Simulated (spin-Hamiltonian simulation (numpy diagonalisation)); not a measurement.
# EPR spectrum of Cu²⁺

This powder spectrum is simulated, not measured: a spin Hamiltonian for Cu²⁺ in an elongated octahedron with chosen parameters was diagonalised for many field directions at 9.6 GHz.

Parameters: spin S = 1/2; g = 2.0073, 2.0601 and 2.1913 along x, y and z; A⊥(⁶³Cu) = 26.9 MHz and A∥(⁶³Cu) = −567 MHz; line width 3 mT from peak to peak.

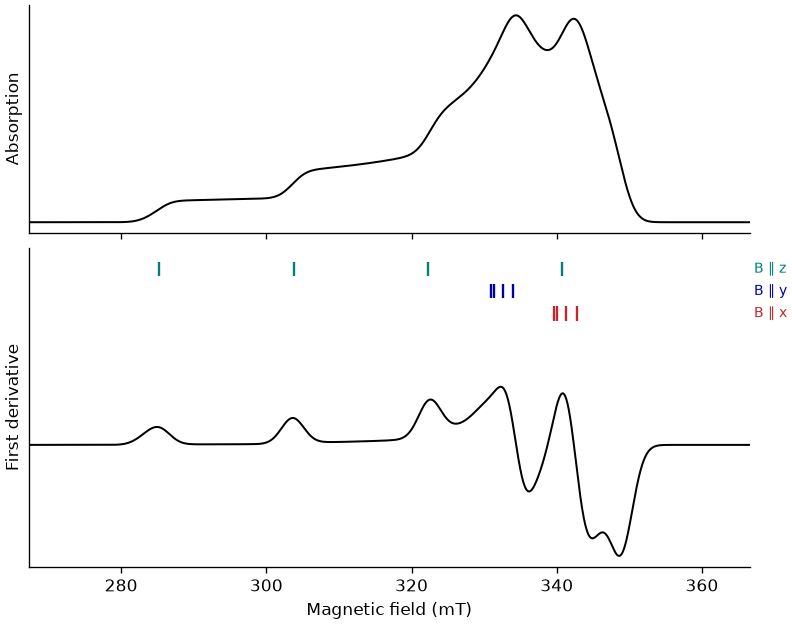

The marks above the curve show where single crystallites absorb with the field along the named axis, the nucleus included. The ⁶³Cu nucleus (spin 3/2) splits the signal into four. The widest comb belongs to crystallites whose z axis lies along the field: 285.3 to 340.7 mT in steps of 18.49 mT, which is |A| = 567 MHz at g = 2.191. Natural copper also holds ⁶⁵Cu, with the same spin and a 7 % larger coupling.
